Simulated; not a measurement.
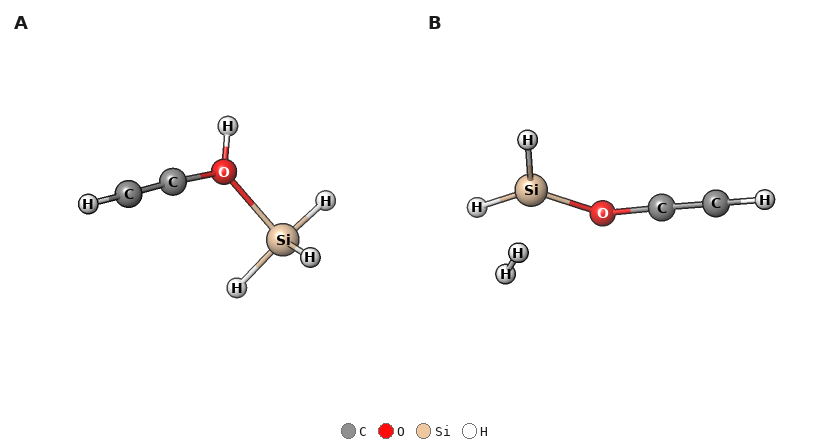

2 stationary structures of one formula. The species has charge +1 and is a spin singlet. Geometries: PBE0-D4/def2-TZVP. Electronic energies: PBE-D4/def2-TZVPP, without zero-point energy. No frequency run is at hand to confirm each as a minimum. Each is one conformer, not always the lowest.

### Which is lowest in energy, and by how much?

A is lowest; B lies 0.433 eV above it.

Two timed runs behind this (PBE-D4/def2-TZVPP; inputs of 9 atoms) took 2.1 s of wall time each, on 2 threads of Arm Neoverse V1. The hosts were shared with other jobs. The program was a development build.
